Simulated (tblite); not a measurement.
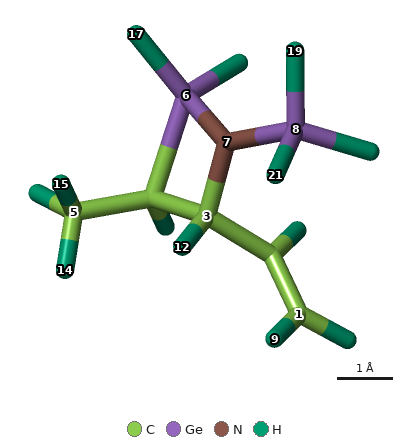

**Figure 1.** The structure (stick view, seen at a tilt; atoms are numbered from 1 in the order of the input). Sticks mark near contacts. Bond lengths as drawn: C–C 1.32 to 1.55 Å, C–Ge 2.00 Å, C–H 1.08 to 1.10 Å, C–N 1.47 Å, Ge–H 1.49 to 1.53 Å and Ge–N 1.81 to 1.84 Å.

C5H13Ge2N: relaxed scan

System: C5H13Ge2N, SMILES C=C[C@@H]1[C@@H](C)[GeH2][N]1[GeH3].
Method: GFN2-xTB relaxed scan under a harmonic restraint, gas phase (tblite 0.8.0).

## The program's output
```
point  coordinate     E/eV
  0    -10.100     -654.50556
  1     -6.800     -654.50384
  2     -3.400     -654.50099
  3     -0.200     -654.49773
  4      3.200     -654.49471
  5      6.300     -654.48961
  6      9.800     -654.48661
  7     13.100     -654.48417
```

This output came from the following input.

## The input
```
{"job": {"xc": "GFN2-xTB", "basis": "xTB", "coordinate": [["t", [2, 5, 7, 6], 0.3333333333333333], ["t", [5, 7, 2, 6], 0.3333333333333333], ["t", [7, 2, 5, 6], 0.3333333333333333]], "kind": "drive"}, "charge": 0, "multiplicity": 1}
C     -1.255965     2.316588    -0.781180
C     -0.967252     1.328260     0.045499
C     -0.251391     0.079970    -0.347593
C     -0.948340    -1.190197     0.190739
C     -1.033410    -2.310828    -0.828431
Ge     0.548013    -1.327603     1.515245
N      1.054047    -0.012644     0.331143
Ge     2.272109     1.314149     0.165934
H     -1.016981     2.259081    -1.831157
H     -1.746351     3.217190    -0.451280
H     -1.200702     1.394367     1.102884
H     -0.117745     0.062327    -1.436492
H     -1.939109    -0.969603     0.592675
H     -1.685827    -2.026678    -1.653907
H     -0.045098    -2.531409    -1.230102
H     -1.429715    -3.216031    -0.369989
H      1.540280    -2.477346     1.516203
H      0.370652    -0.880972     2.965371
H      3.518982     0.824865     0.824642
H      1.840161     2.613365     0.791861
H      2.484724     1.550089    -1.300662
```

The first line tells a small driver script what to run in tblite; the rest is the geometry in Å.

Command:
```bash
OMP_NUM_THREADS=1 python <driver script> task.json out
```

## Key numbers

- outcome: converged
- hardware: 1 CPU thread, shared host
- wall time: 2.5 s
- peak memory: 0.19 GiB

Hardware used: one thread of Arm Neoverse N1. The machine was shared with other jobs.
